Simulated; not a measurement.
# Amorphous Cd₈Zn₂₄Te₉S₂₃: density of states

Amorphous Cd₈Zn₂₄Te₉S₂₃. The cell has 64 atoms. It was melted and quenched with a classical force field, then relaxed with the functional used here. Computed with LDA (a plane-wave cutoff of 420 eV and the Γ point alone). The curves show what each element contributes.

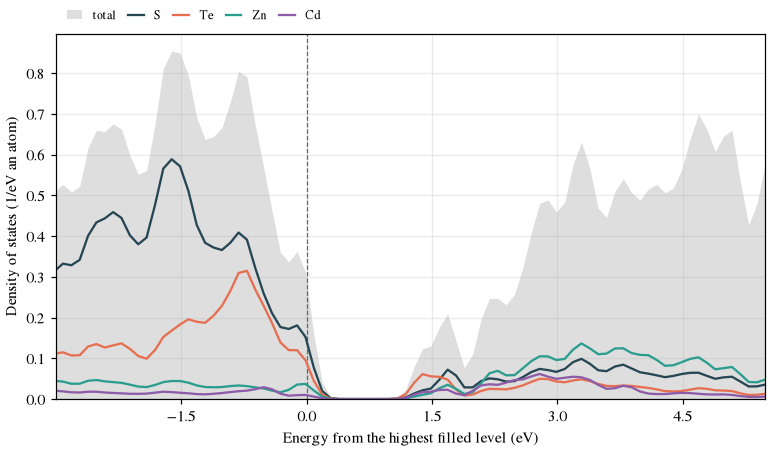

Filled and empty levels are 1.4 eV apart. Only the Γ point was run; other k-points may narrow this a little. The uppermost 1.5 eV of filled states are mostly S p (about 55 %), then Te p (35 %). The coloured curves come from projections on atomic orbitals, which miss part of the empty states. LDA as a rule gives too small a gap. Spin–orbit coupling is left out. This cell is one sample of the disorder; single levels at the edges of the gap, and with them its width, differ from sample to sample.

Cost of the run (SCF and DOS, LDA, Zn24Cd8Te9S23, 64 atoms, k-mesh 1×1×1, cutoff 420 eV): 20 s of wall time on 4 threads of AMD EPYC 9R14 (Zen 4), shared host.
